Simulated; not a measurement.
# AlBFH$_{6}$NO: what the fields show

Input

```
crystal:
  periodic: [false, false, false]
  atoms:
    - { symbol: B, position_ang: [0.167561, 0.218758, 0.215822] }
    - { symbol: "N", position_ang: [-0.03259, -0.434745, 1.509074] }
    - { symbol: H, position_ang: [-0.951789, -0.690672, 1.849186] }
    - { symbol: H, position_ang: [0.741387, -0.857146, 2.00499] }
    - { symbol: H, position_ang: [1.233004, 0.385559, -0.304205] }
    - { symbol: F, position_ang: [-0.973605, 0.599352, -0.46101] }
    - { symbol: O, position_ang: [-0.360825, 2.478368, 1.396903] }
    - { symbol: Al, position_ang: [-1.739761, 2.444006, 0.33807] }
    - { symbol: H, position_ang: [-3.111654, 1.843385, 0.884503] }
    - { symbol: H, position_ang: [-1.653255, 3.420517, -0.904855] }
    - { symbol: H, position_ang: [-0.247073, 1.757017, 2.053222] }
basis:
  gaussian: { orbitals: def2-SVP }
hamiltonian:
  xc: pbe0
relax:
  f_tol: 0.03
  max_steps: 50
output:
  orbitals: {}
```

Command:

```sh
dft run input.yaml --threads 2 --pin off --max-ram 3072MiB --backend cpu --events-out ev --progress --plain --runs-dir out
```

The fields are those of the run's last geometry, not of the input's.

All numbers below come from RKS PBE0/def2-SVP.

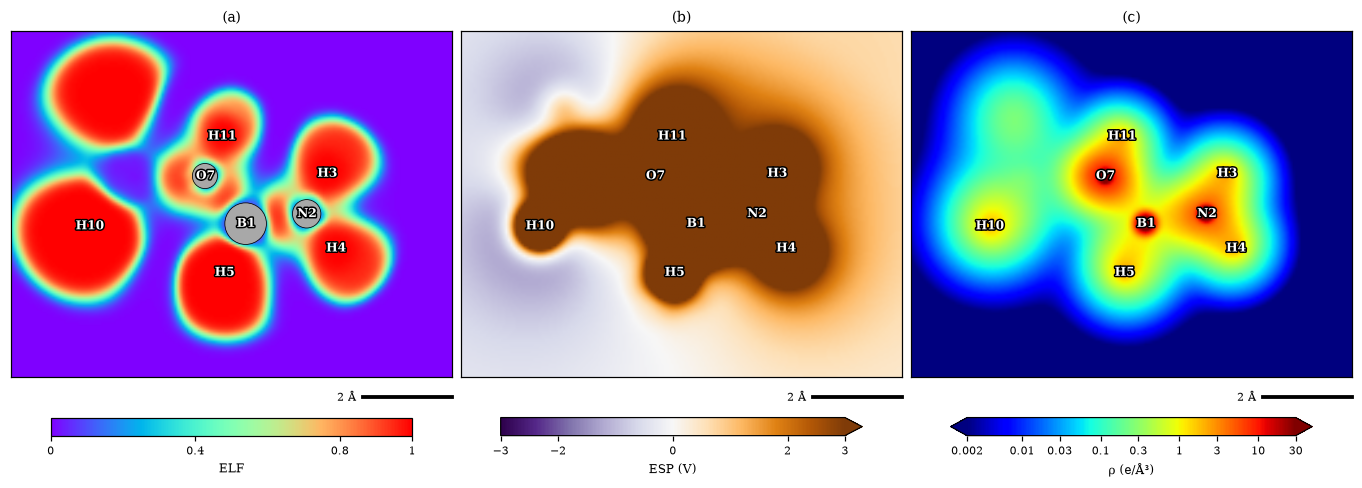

Figure 1. (a) ELF; (b) molecular electrostatic potential; (c) electron density on the plane of atoms N2, B1 and O7. Grey discs cover the atomic cores in the ELF map.

Question: Describe what can be read from this map.

Answer: Atoms in the plane: B, N, H and O.
B–N (1.39 Å): ρ at the midpoint is about 2 e/Å³; the ELF peaks at about 0.95 between the atoms; a short, strongly polar bond.
B–O (1.41 Å): ρ is about 1.9 e/Å³ halfway; the ELF peaks at about 0.90 between the atoms: a polar covalent bond.
O–H (0.97 Å): ρ is about 3.7 e/Å³ halfway; the ELF climbs to about 1 towards the hydrogen, as it does in any bond to H: an ordinary covalent bond to hydrogen.
N–H (1.01 Å): the density is about 2.8 e/Å³ at the midpoint; the ELF climbs to about 1 towards the hydrogen (an ordinary covalent bond to hydrogen).
B–H (1.20 Å): ρ is about 1.2 e/Å³ halfway; the ELF climbs to about 1 towards the hydrogen (a covalent bond by its length).
In this plane, outside the dense part of the molecule, the potential is most negative (−1.2 V) near H10.

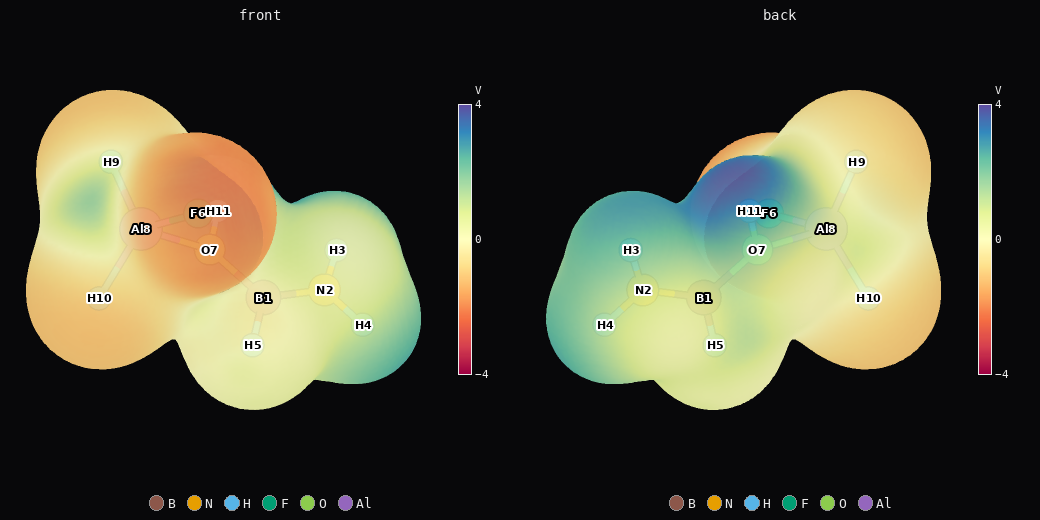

Figure 2. The electrostatic potential painted on the density surface at 0.002 e/bohr³, seen from the front and from behind; the colour scale runs from red (negative) to blue (positive).

Question: Describe the electrostatic potential map.

Answer: The most negative region (about −2.1 V) lies over F6, the most positive (about +3.7 V) over H11.

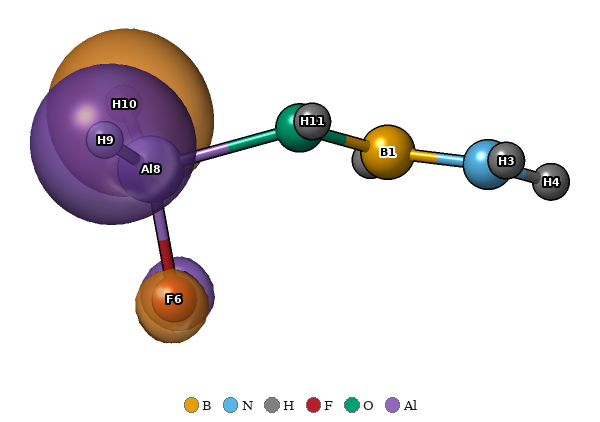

Figure 3. The HOMO at ±0.15 Å⁻³ᐟ² (orange and purple are the two phases), seen from one side.

Question: What is the character of this orbital?

Answer: By Hirshfeld shares it lies mainly on Al8 (about 30 %), H10 (about 30 %), H9 (about 30 %) and F6 (about 5 %). Its energy is −7.45 eV.

Time and hardware: the PBE0/def2-SVP relaxation behind this (11 atoms in its input) took 56 s of wall time on 2 threads of AMD EPYC 9R45 (Zen 5), with a peak memory of 0.24 GiB. The host was shared, and the program was a development build.
